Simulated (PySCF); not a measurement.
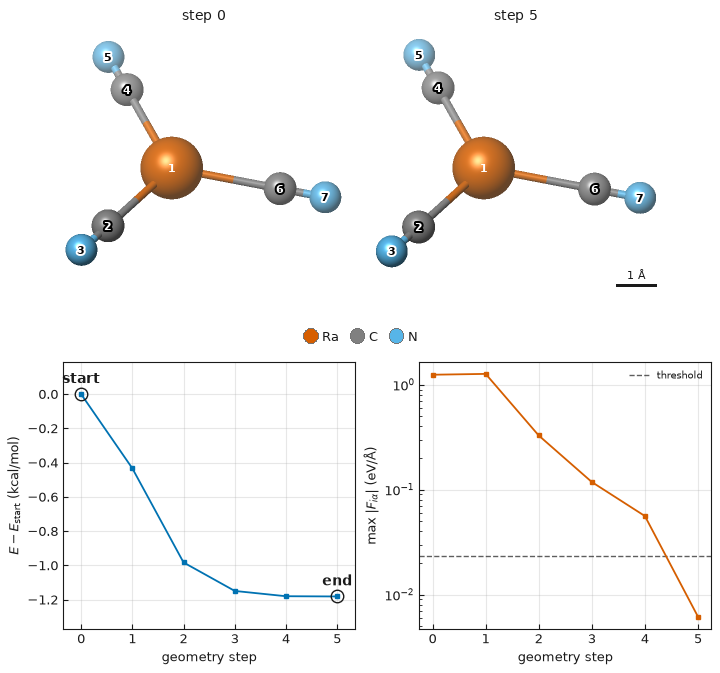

First and last geometry of a relaxation of RaC3N3 (charge −1), with the history of the run. The picture is a ball-and-stick view, seen from a free direction.

The calculation used PySCF 2.14.0, RKS TPSS, Ra CRENBL with ECP78, C def2-SVP, N def2-SVP; non-relativistic Hamiltonian with scalar-relativistic core potentials; density fitting. Settings: symmetry kept (D3h).

Q: Did the run converge, and what did it change?

A: It converged. The largest moves after the best rigid fit, 0.074 Å, are those of N3, N5 and N7. Largest moves by element: N 0.074 Å, C 0.063 Å. Ra stays in place. Among the contacts that change: Ra1–C2 2.802 → 2.865 Å, C2–N3 1.170 → 1.181 Å. The energy falls by 1.18 kcal/mol in 5 geometry steps. The largest force component goes from 1.2 to 0.0062 eV/Å. Cost: 18 s on 2 threads of AMD EPYC 9R45 96-Core Processor (Zen 5) (shared host), peak memory 0.8 GiB.

```tsv
step	E − E(0), kcal/mol	largest force component, eV/Å
0	0.00	1.2445
1	-0.43	1.2675
2	-0.98	0.3282
3	-1.15	0.1183
4	-1.18	0.0561
5	-1.18	0.0062
```

Limits of the set-up: the basis has no diffuse functions, which an anion needs.
